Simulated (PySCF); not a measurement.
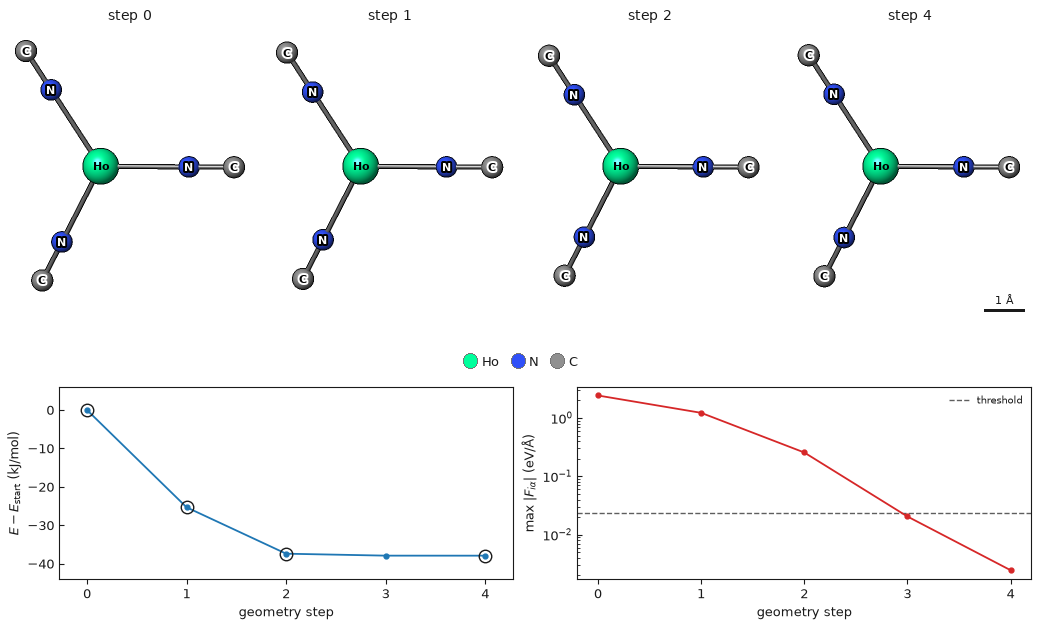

Frames of a relaxation of HoC₃N₃, marked on the history of the run. Style: ball-and-stick. Shown at a tilt.

Computed with RKS PBE0, Ho lcecp-1-SVP with ECP56, N def2-SVP, C def2-SVP; non-relativistic Hamiltonian with scalar-relativistic core potentials; density fitting in PySCF 2.14.0.

Input
```
mol = gto.M(atom='''
Ho    -0.00000     0.00000     0.00000
N      2.32039     0.00001    -0.00000
C      3.50038     0.00002    -0.00000
N     -1.16020     2.00951    -0.00000
C     -1.75021     3.03141    -0.00000
N     -1.16018    -2.00952     0.00000
C     -1.75017    -3.03143     0.00000''',
    basis={'Ho': 'lcecp-1-SVP', 'N': 'def2-SVP', 'C': 'def2-SVP'},
    ecp={'Ho': 'lcecp-1-SVP'},
    charge=0, spin=0)
mf = dft.RKS(mol, xc='PBE0')
mf.grids.atom_grid = (50, 194)  # f atoms: at least (60, 302), unpruned
mf = mf.density_fit()  # Ho AutoAux, N def2-universal-JKFIT, C def2-universal-JKFIT
mf.conv_tol = 1e-08; mf.max_cycle = 55
mf.kernel(dm0)
# quasi-Newton relaxation in Cartesian coordinates to a largest gradient under 0.00045 Eh/bohr, steps kept in the point group
```

Command:
```bash
OMP_NUM_THREADS=2 python run.py
```

**What happens along the run?**

After 4 geometry steps the energy has fallen by 37.9 kJ/mol. Largest force component: 2.4 eV/Å at the start, 0.0025 eV/Å at the end. The largest moves after the best rigid fit, 0.14 Å, are those of N2, N4 and N6. By element the largest moves are N 0.14 Å, C 0.13 Å. Ho stays in place. Among the contacts that change: Ho1–N2 2.320 → 2.185 Å, N2–C3 1.180 → 1.187 Å. From step 0 to 1: N atoms move most (0.07 Å), energy −25.3 kJ/mol. From step 1 to 2: C atoms move most (0.10 Å), energy −12.1 kJ/mol. From step 2 to 4: C atoms move most (0.02 Å), energy −0.52 kJ/mol.

The PySCF run behind this (7 atoms in its input) needed 24 s on 2 threads of Arm Neoverse V2. The host was shared with other jobs, which can slow a run.
